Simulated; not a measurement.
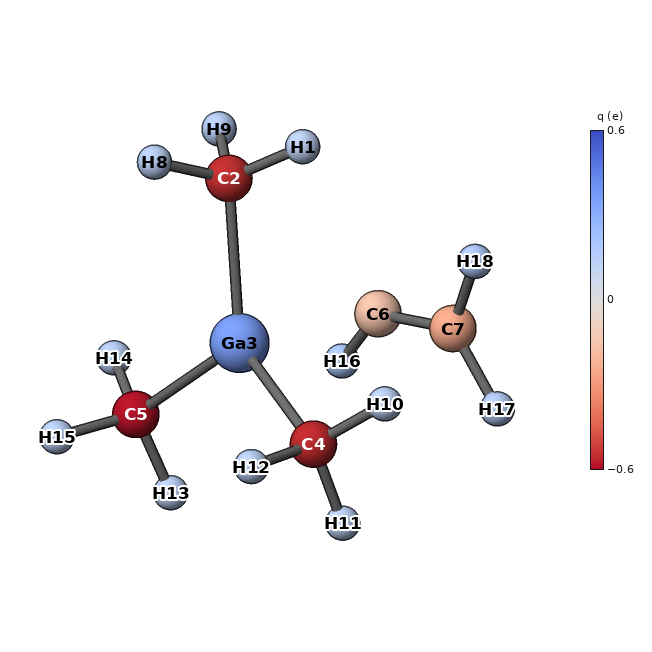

Atoms are coloured by their Mulliken charges. The species is neutral and a spin doublet. The geometry was computed by an optimisation with PBE0-D4/def2-TZVP. Level of theory: UKS PBE0-D4/def2-TZVP.

Give the Mulliken charges atom by atom.

```csv
atom,value (e)
H1,0.13
C2,−0.54
Ga3,0.35
C4,−0.55
C5,−0.58
C6,−0.15
C7,−0.24
H8,0.13
H9,0.14
H10,0.13
H11,0.13
H12,0.14
H13,0.13
H14,0.14
H15,0.14
H16,0.18
H17,0.16
H18,0.17
```

Mulliken values depend strongly on the basis set and can even reverse the polarity of a bond.

Timing: the PBE0-D4/def2-TZVP run behind this (18 atoms in its input) took 3.1 min (wall time) on one NVIDIA H100 GPU, with 4 threads of AMD EPYC 7R13. The host and GPU were shared, and the program was a development build.
